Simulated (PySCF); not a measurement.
# C7H12: NMR shielding calculation

The run: NMR shielding calculation of C7H12. Method and program: GIAO PBE0/pcSseg-1 NMR shielding, non-relativistic, gas phase (PySCF 2.14.0).

The geometry comes from this level: GFN2-xTB, MD frame at 1000 fs, 200 K. It belongs to a series of runs on one base structure; here: MD frame at 1000 fs, 200 K. Figures and captions count atoms from 1; the log counts them from 0 in places.

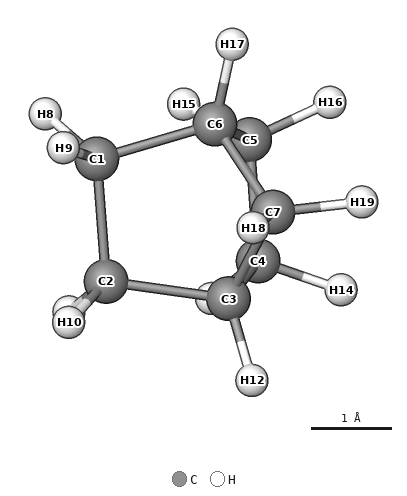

The structure (ball-and-stick view, seen at a tilt; atoms are numbered from 1 in the order of the input). Bond lengths as drawn: C–C 1.50 to 1.56 Å and C–H 1.07 to 1.13 Å.

Input:
```
{"job": {"kind": "nmr", "xc": "PBE0", "basis": "pcSseg-1", "pop": false}, "charge": 0, "multiplicity": 1}
C      1.649600    -0.374400    -0.273500
C      1.314300     0.965300    -0.989600
C      0.221000     1.566700    -0.072800
C     -1.040100     0.755200    -0.487800
C     -0.788800    -0.604600     0.164800
C      0.596600    -0.390900     0.855700
C      0.534100     1.039100     1.294900
H      1.633200    -1.292900    -0.881700
H      2.665600    -0.276200     0.107000
H      2.223800     1.590300    -1.006500
H      0.952000     0.870400    -2.018400
H      0.106000     2.640300    -0.190100
H     -1.220300     0.758300    -1.544500
H     -1.866500     1.321900    -0.019400
H     -0.609200    -1.427500    -0.550300
H     -1.619600    -0.829800     0.898900
H      0.773500    -1.109000     1.652100
H      1.435700     1.496300     1.664600
H     -0.286200     1.198900     2.044500
```

The first line tells a small driver script what to run in PySCF; the rest is the geometry in Å.

Command:
```bash
OMP_NUM_THREADS=1 python <driver script> task.json out
```

Log:
```
coarse grid: 15048 points
cycle   1  E = -273.4961568388  dE =  9.223e-01  |g| = 4.116e-01  |ddm| = 3.773e+00
cycle   2  E = -273.4678828644  dE =  2.827e-02  |g| = 5.496e-01  |ddm| = 8.926e-01
cycle   3  E = -273.5439236634  dE = -7.604e-02  |g| = 4.646e-02  |ddm| = 5.648e-01
cycle   4  E = -273.5443077899  dE = -3.841e-04  |g| = 1.398e-02  |ddm| = 5.960e-02
cycle   5  E = -273.5443419848  dE = -3.419e-05  |g| = 6.647e-03  |ddm| = 1.560e-02
cycle   6  E = -273.5443520516  dE = -1.007e-05  |g| = 4.458e-04  |ddm| = 5.222e-03
cycle   7  E = -273.5443520935  dE = -4.192e-08  |g| = 1.959e-04  |ddm| = 7.953e-04
final grid: 142920 points
cycle   8  E = -273.5883745003  dE = -5.370e-05  |g| = 9.041e-03  |ddm| = 4.639e-02
cycle   9  E = -273.5883554356  dE =  1.906e-05  |g| = 1.283e-02  |ddm| = 2.029e-02
cycle  10  E = -273.5883957817  dE = -4.035e-05  |g| = 4.861e-04  |ddm| = 1.221e-02
cycle  11  E = -273.5883958282  dE = -4.659e-08  |g| = 1.843e-04  |ddm| = 6.469e-04
cycle  12  E = -273.5883958352  dE = -6.908e-09  |g| = 5.934e-05  |ddm| = 1.845e-04
cycle  13  E = -273.5883958359  dE = -7.777e-10  |g| = 8.078e-06  |ddm| = 6.042e-05
```

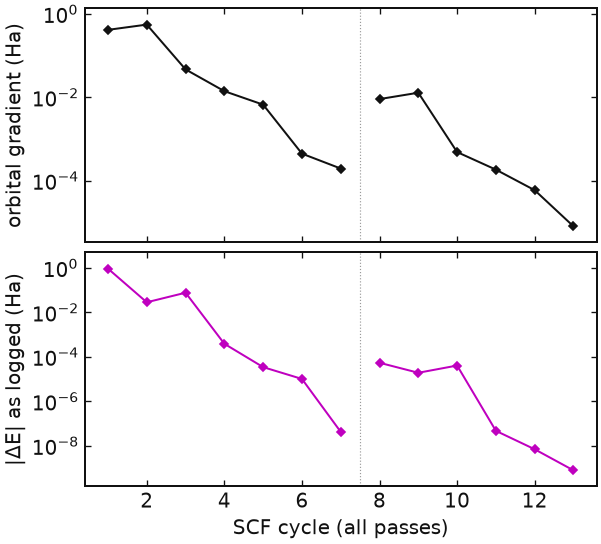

Convergence of the self-consistent field: orbital gradient and size of the energy change against the SCF cycle. The dotted line marks the change from a coarse to the final integration grid. The first 7 cycles use a coarse grid, the final grid takes over at cycle 8, and the field converges after 13 cycles in all.

```
converged SCF energy = -273.5883958359

GIAO shielding tensors (ppm)
atom      isotropic    diamagn.    paramagn.     s11        s22        s33       span
  0 C      152.348     245.941     -93.594    140.111    144.429    172.503     32.391
  1 C      151.166     247.330     -96.164    137.848    144.615    171.035     33.187
  2 C      144.889     249.663    -104.775    127.033    136.140    171.493     44.460
  3 C      151.852     245.997     -94.144    133.094    150.926    171.537     38.443
  4 C      149.087     244.977     -95.890    134.810    142.302    170.149     35.339
  5 C      145.580     244.162     -98.582    134.303    137.433    165.003     30.700
  6 C      151.193     249.330     -98.137    141.248    151.683    160.646     19.398
  7 H       30.167      29.411       0.756     26.401     26.935     37.165     10.765
  8 H       30.106      30.047       0.059     24.874     27.227     38.219     13.346
  9 H       29.748      29.748      -0.001     24.613     26.911     37.719     13.106
 10 H       30.381      29.925       0.456     26.394     27.812     36.937     10.543
 11 H       29.660      32.171      -2.511     25.939     26.004     37.038     11.099
 12 H       30.977      30.671       0.306     27.362     27.909     37.658     10.296
 13 H       29.820      30.018      -0.198     24.969     26.510     37.981     13.012
 14 H       29.935      29.562       0.373     25.908     27.457     36.440     10.532
 15 H       28.933      28.817       0.116     23.679     26.191     36.927     13.248
 16 H       29.539      30.930      -1.391     25.764     25.928     36.926     11.162
 17 H       30.803      31.736      -0.933     26.338     27.440     38.631     12.293
 18 H       30.009      30.347      -0.338     25.431     26.713     37.883     12.452
```

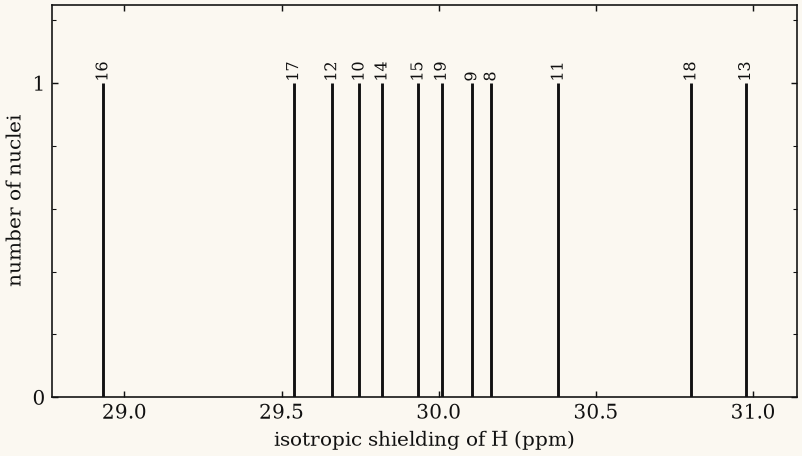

Isotropic shieldings of the hydrogen nuclei in this fixed geometry, labelled by atom number; shielding grows to the right, so chemical shift grows to the left. The least shielded is H16 (28.9 ppm), the most shielded H13 (31.0 ppm).

Results in brief:

| quantity | value |
| --- | --- |
| outcome | converged |
| total energy | −273.588396 hartree |
| HOMO | −7.80 eV |
| LUMO | 1.22 eV |
| dipole moment | 0.17 D |
| isotropic shielding, C | 144.9 to 152.3 ppm |
| isotropic shielding, H | 28.9 to 31.0 ppm |
| hardware | 1 CPU thread, shared host |
| wall time | 65 s |
| peak memory | 0.86 GiB |

Hardware used: one thread of Intel Xeon at 2.5 GHz. The machine was shared with other jobs.
